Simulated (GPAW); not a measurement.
# Os chain with two Cl atoms in line: one junction, four ways to compute it

The conductance of an Os chain with two Cl atoms in line at zero bias, for electrons of each energy, on one geometry (GPAW), by PBE and DZP basis; PBE and SZP basis; PBE and SZ basis; RPBE and DZP basis. SZ, SZP and DZP are atomic-orbital bases of growing size. The atoms stand where they were built, without relaxation. Spin–orbit coupling is left out. Both spins are treated alike.

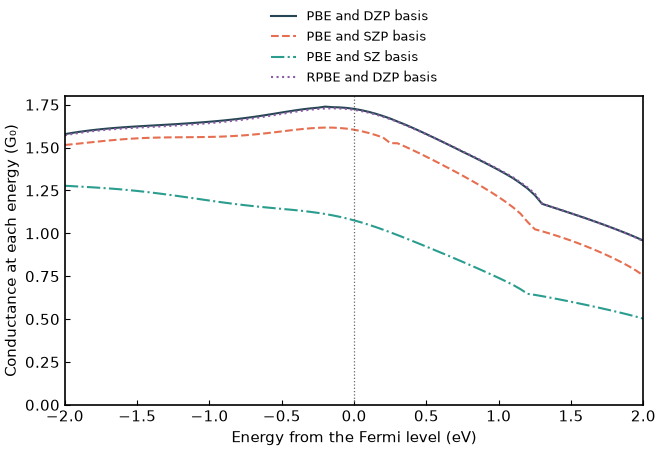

```
               run  conductance at the Fermi level (G₀ = 2e²/h)
 PBE and DZP basis                                         1.73
 PBE and SZP basis                                         1.60
  PBE and SZ basis                                         1.08
RPBE and DZP basis                                         1.72
```

At the Fermi level the largest conductance, 1.73 G₀ (PBE and DZP basis), is 1.6 times the smallest, 1.08 G₀ (PBE and SZ basis). Over the whole window the curves differ from the first one by 0.13, 0.54 and 0.01 (root mean square). The largest difference from the first one anywhere in the window is 0.66 G₀.

Wall times in the study that this comes from, which may hold more runs than are used here (GPAW, transmission, Os7Cl, 16 atoms, k-mesh 1×1×2, transverse mesh 1×1), all on 1 thread of Arm Neoverse V2, shared host:

| level | basis | wall time |
| --- | --- | --- |
| PBE, LCAO | dzp | 2.5 min |
| PBE, LCAO | szp(dzp) | 89 s |
| PBE, LCAO | sz(dzp) | 83 s |
| RPBE, LCAO | dzp | 2.4 min |
